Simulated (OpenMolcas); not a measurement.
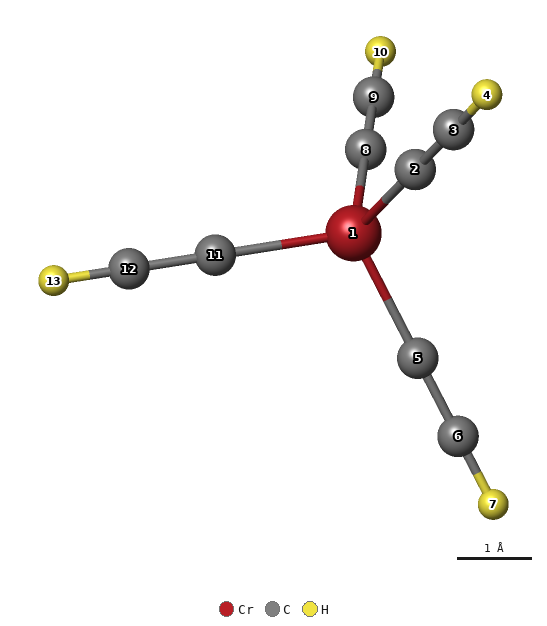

Fig. 1: The structure as given in the input (ball-and-stick view, seen at a tilt; atoms are numbered from 1 in the order of the input). Sticks mark near contacts.

## Single-point calculation, with input and output: C8H4Cr (part 1 of 3)

- system: C8H4Cr (Cr(CCH)4), multiplicity 5, SMILES C#[C][Cr]([C]#C)([C]#C)[C]#C
- method: NEVPT2/ANO-RCC-VDZ, DKH2 (OpenMolcas 26.06)

The run did not end well. The geometry is that of the parent species in another charge or spin state. The geometry comes from this level: GFN2-xTB.

### The input
```
>>> EXPORT MOLCAS_PRINT=2

&GATEWAY
 Coord = input.xyz
 Basis = ANO-RCC-VDZ
 Group = NoSym
 RICD

&SEWARD

&RASSCF
 FileOrb = $CurrDir/step2.RasOrb
 Spin = 5
 Nactel = 8 0 0
 Inactive = 34
 Ras2 = 8
 OrbListing = Nothing
 OrbAppear = Compact

&CASPT2
 SC-NEVPT2
```

### File input.xyz
```
13

Cr     0.002110    -0.000760    -0.004030
C      0.000210     0.001040     1.933550
C     -0.003570    -0.001580     3.145280
H     -0.010480    -0.002280     4.200690
C      1.829960    -0.000500    -0.647640
C      2.973510    -0.000420    -1.048420
H      3.970340     0.000340    -1.395190
C     -0.911570     1.582070    -0.649460
C     -1.481130     2.573790    -1.050330
H     -1.977170     3.437180    -1.400480
C     -0.915570    -1.581000    -0.648370
C     -1.488340    -2.572220    -1.045620
H     -1.988310    -3.435650    -1.389980
```

Hardware: 1 thread of Arm Neoverse V2, 24 GiB of memory available, shared host.

Launch command:
```bash
export MOLCAS_MEM=1860
pymolcas step10.input > step10.log
```

### Log
```
--- Start Module: gateway ---

                                              &GATEWAY

                       available to each process: 1.9 GB of memory, 1 thread

++    Symmetry information:
      ---------------------

                    Character Table for C1

                             E
                    a        1  x, y, xy, Rz, z, xz, Ry, yz, Rx, I
--

++    Basis set information:
      ----------------------

      Basis set label: CR.ANO-RCC...5S4P2D.

      Electronic valence basis set:
      ------------------
      Associated Effective Charge  24.000000 au
      Associated Actual Charge     24.000000 au
      Nuclear Model: Point charge

      Shell  nPrim  nBasis  Cartesian Spherical Contaminant
         s      21       5        X
         p      15       4        X
         d      10       2                 X

      Basis set label: C.ANO-RCC...3S2P.

      Electronic valence basis set:
      ------------------
      Associated Effective Charge   6.000000 au
      Associated Actual Charge      6.000000 au
      Nuclear Model: Point charge

      Shell  nPrim  nBasis  Cartesian Spherical Contaminant
         s      14       3        X
         p       9       2        X

      Basis set label: H.ANO-RCC...2S.

      Electronic valence basis set:
      ------------------
      Associated Effective Charge   1.000000 au
      Associated Actual Charge      1.000000 au
      Nuclear Model: Point charge

      Shell  nPrim  nBasis  Cartesian Spherical Contaminant
         s       8       2        X

      Basis set label: C.ANO-RCC...3S2P.

      Electronic valence basis set:
      ------------------
      Associated Effective Charge   6.000000 au
      Associated Actual Charge      6.000000 au
      Nuclear Model: Point charge

      Shell  nPrim  nBasis  Cartesian Spherical Contaminant
         s      14       3        X
         p       9       2        X

      Basis set label: H.ANO-RCC...2S.

      Electronic valence basis set:
      ------------------
      Associated Effective Charge   1.000000 au
      Associated Actual Charge      1.000000 au
      Nuclear Model: Point charge

      Shell  nPrim  nBasis  Cartesian Spherical Contaminant
         s       8       2        X

      Basis set label: C.ANO-RCC...3S2P.

      Electronic valence basis set:
      ------------------
      Associated Effective Charge   6.000000 au
      Associated Actual Charge      6.000000 au
      Nuclear Model: Point charge

      Shell  nPrim  nBasis  Cartesian Spherical Contaminant
         s      14       3        X
         p       9       2        X

      Basis set label: H.ANO-RCC...2S.

      Electronic valence basis set:
      ------------------
      Associated Effective Charge   1.000000 au
      Associated Actual Charge      1.000000 au
      Nuclear Model: Point charge

      Shell  nPrim  nBasis  Cartesian Spherical Contaminant
         s       8       2        X

      Basis set label: C.ANO-RCC...3S2P.

      Electronic valence basis set:
      ------------------
      Associated Effective Charge   6.000000 au
      Associated Actual Charge      6.000000 au
      Nuclear Model: Point charge

      Shell  nPrim  nBasis  Cartesian Spherical Contaminant
         s      14       3        X
         p       9       2        X

      Basis set label: H.ANO-RCC...2S.

      Electronic valence basis set:
      ------------------
      Associated Effective Charge   1.000000 au
      Associated Actual Charge      1.000000 au
      Nuclear Model: Point charge

      Shell  nPrim  nBasis  Cartesian Spherical Contaminant
         s       8       2        X
--

++    Molecular structure info:
      -------------------------

                    ************************************************
                    **** Cartesian Coordinates / bohr, angstrom ****
                    ************************************************

     Center  Label                x              y              z                     x              y              z
        1      CR1              0.003987      -0.001436      -0.007616              0.002110      -0.000760      -0.004030
        2      C2               0.000397       0.001965       3.653880              0.000210       0.001040       1.933550
        3      C3              -0.006746      -0.002986       5.943718             -0.003570      -0.001580       3.145280
        4      H4              -0.019804      -0.004309       7.938154             -0.010480      -0.002280       4.200690
        5      C5               3.458123      -0.000945      -1.223862              1.829960      -0.000500      -0.647640
        6      C6               5.619120      -0.000794      -1.981227              2.973510      -0.000420      -1.048420
        7      H7               7.502855       0.000643      -2.636527              3.970340       0.000340      -1.395190
        8      C8              -1.722618       2.989679      -1.227302             -0.911570       1.582070      -0.649460
        9      C9              -2.798930       4.863758      -1.984836             -1.481130       2.573790      -1.050330
       10      H10             -3.736310       6.495329      -2.646524             -1.977170       3.437180      -1.400480
       11      C11             -1.730177      -2.987657      -1.225242             -0.915570      -1.581000      -0.648370
       12      C12             -2.812555      -4.860791      -1.975935             -1.488340      -2.572220      -1.045620
       13      H13             -3.757361      -6.492438      -2.626682             -1.988310      -3.435650      -1.389980

                    ***************************************
                    *    InterNuclear Distances / bohr    *
                    ***************************************

               1 CR1           2 C2            3 C3            4 H4            5 C5            6 C6
    1 CR1      0.000000
    2 C2       3.661499        0.000000
    3 C3       5.951343        2.289854        0.000000
    4 H4       7.945805        4.284326        1.994479        0.000000
    5 C5       3.662009        5.978984        7.961126        9.799925        0.000000
    6 C6       5.951878        7.957668        9.718802       11.410153        2.289870        0.000000
    7 H7       7.946332        9.790613       11.402400       12.977454        4.284330        1.994463
    8 C8       3.662727        5.976717        7.957624        9.791277        5.981966        7.963193
    9 C9       5.952803        7.954142        9.713056       11.396813        7.962106        9.722522
   10 H10      7.947428        9.788863       11.398683       12.965072        9.797214       11.409044
   11 C11      3.661619        5.978173        7.954398        9.787418        5.986560        7.969004
   12 C12      5.951515        7.953233        9.705243       11.387451        7.969010        9.732047
   13 H13      7.946090        9.784859       11.385598       12.949166        9.806661       11.422629

               7 H7            8 C8            9 C9           10 H10          11 C11          12 C12
    7 H7       0.000000
    8 C8       9.799470        0.000000
    9 C9      11.410582        2.290083        0.000000
   10 H10     12.980750        4.284709        1.994626        0.000000
   11 C11      9.806658        5.977341        7.960147        9.796511        0.000000
   12 C12     11.422680        7.961049        9.724563       11.413346        2.289916        0.000000
   13 H13     12.998179        9.798417       11.414628       12.987799        4.284507        1.994592

              13 H13
   13 H13      0.000000

                    *******************************************
                    *    InterNuclear Distances / angstrom    *
                    *******************************************

               1 CR1           2 C2            3 C3            4 H4            5 C5            6 C6
    1 CR1      0.000000
    2 C2       1.937582        0.000000
    3 C3       3.149315        1.211739        0.000000
    4 H4       4.204739        2.267168        1.055433        0.000000
    5 C5       1.937852        3.163942        4.212846        5.185897        0.000000
    6 C6       3.149598        4.211017        5.142969        6.037993        1.211747        0.000000
    7 H7       4.205018        5.180969        6.033890        6.867373        2.267170        1.055424
    8 C8       1.938232        3.162742        4.210993        5.181321        3.165520        4.213940
    9 C9       3.150088        4.209151        5.139928        6.030934        4.213365        5.144937
   10 H10      4.205598        5.180043        6.031924        6.860821        5.184462        6.037406
   11 C11      1.937645        3.163513        4.209286        5.179279        3.167951        4.217015
   12 C12      3.149406        4.208670        5.135793        6.025980        4.217019        5.149978
   13 H13      4.204890        5.177924        6.024999        6.852403        5.189461        6.044595

               7 H7            8 C8            9 C9           10 H10          11 C11          12 C12
    7 H7       0.000000
    8 C8       5.185656        0.000000
    9 C9       6.038220        1.211860        0.000000
   10 H10      6.869117        2.267370        1.055511        0.000000
   11 C11      5.189460        3.163073        4.212328        5.184091        0.000000
   12 C12      6.044622        4.212806        5.146017        6.039683        1.211771        0.000000
   13 H13      6.878340        5.185099        6.040361        6.872847        2.267263        1.055493

              13 H13
   13 H13      0.000000

                    **************************************
                    *    Valence Bond Angles / degree    *
                    **************************************
                          Atom centers                 Phi
                      2 C2       3 C3       4 H4       179.79
                      5 C5       6 C6       7 H7       179.86
                      8 C8       9 C9      10 H10      179.94
                     11 C11     12 C12     13 H13      179.89
--

            Nuclear Potential Energy            473.40728283 au

--- Stop Module: gateway /rc=_RC_ALL_IS_WELL_ ---
--- Module gateway spent 1 second ---

--- Start Module: seward ---

                                              &SEWARD

                       available to each process: 1.9 GB of memory, 1 thread

               SEWARD will generate:
                  Multipole Moment integrals up to order  2
                  Kinetic Energy integrals
                  Nuclear Attraction integrals (point charge)
                  One-Electron Hamiltonian integrals
                  Velocity integrals
                  Relativistic Douglas-Kroll-Hess integrals:
                    - Parametrization         : EXP
                    - DKH order of Hamiltonian: 2
                    - DKH order of Properties : 0
                         - multipole moment operators
                         - electric potential operators
                         - contact operators
                  Orbital angular momentum around (  0.0018  -0.0003  -0.0041 )
                  Velocity quadrupole around (  0.0018  -0.0003  -0.0041 )
                  Atomic mean-field integrals
                  RI decomposed two-electron repulsion integrals stored Cholesky style
                   - acCD auxiliary basis
                   - CD Threshold:   1.00E-04

                   Integrals are discarded if absolute value <: 1.00E-14
                   Integral cutoff threshold is set to       <: 1.00E-16

            Nuclear Potential Energy            473.40728283 au

      Basis set specifications :
      Symmetry species         a
      Basis functions          107

--- Stop Module: seward /rc=_RC_ALL_IS_WELL_ ---
--- Module seward spent 3 seconds ---

--- Start Module: rasscf ---

                                              &RASSCF

                       available to each process: 1.9 GB of memory, 1 thread

      Header of the ONEINT file:
      --------------------------

      OrdInt status: non-squared

      Cartesian coordinates in angstrom:
      -----------------------------------------------------
      No.  Label        X            Y            Z
      -----------------------------------------------------
       1   CR1        0.00211000  -0.00076000  -0.00403000
       2   C2         0.00021000   0.00104000   1.93355000
       3   C3        -0.00357000  -0.00158000   3.14528000
       4   H4        -0.01048000  -0.00228000   4.20069000
       5   C5         1.82996000  -0.00050000  -0.64764000
       6   C6         2.97351000  -0.00042000  -1.04842000
       7   H7         3.97034000   0.00034000  -1.39519000
       8   C8        -0.91157000   1.58207000  -0.64946000
       9   C9        -1.48113000   2.57379000  -1.05033000
      10   H10       -1.97717000   3.43718000  -1.40048000
      11   C11       -0.91557000  -1.58100000  -0.64837000
      12   C12       -1.48834000  -2.57222000  -1.04562000
      13   H13       -1.98831000  -3.43565000  -1.38998000
      -----------------------------------------------------
      Nuclear repulsion energy =  473.40728283

++    Wave function specifications:
      -----------------------------

      Number of closed shell electrons          68
      Number of electrons in active shells       8
      Max number of holes in RAS1 space          0
      Max nr of electrons in RAS3 space          0
      Number of inactive orbitals               34
      Number of active orbitals                  8
      Number of secondary orbitals              65
      Spin quantum number                      2.0
      State symmetry                             1
--

++    Orbital specifications:
      -----------------------

      Symmetry species                           1
                                                 a
      Frozen orbitals                            0
      Inactive orbitals                         34
      Active orbitals                            8
      RAS1 orbitals                              0
      RAS2 orbitals                              8
      RAS3 orbitals                              0
      Secondary orbitals                        65
      Deleted orbitals                           0
      Number of basis functions                107
--

++    CI expansion specifications:
      ----------------------------

      Number of CSFs                           720
      Number of determinants                   784
      Number of root(s) required                 1
      Root chosen for geometry opt.              1
      CI root used                               1

      highest root included in the CI            1
      max. size of the explicit Hamiltonian    200
--
```

Run time: the OpenMolcas run behind this (13 atoms in its input) lasted 80 s of wall time on one thread of Arm Neoverse V2. The machine was shared, so the time is rough.
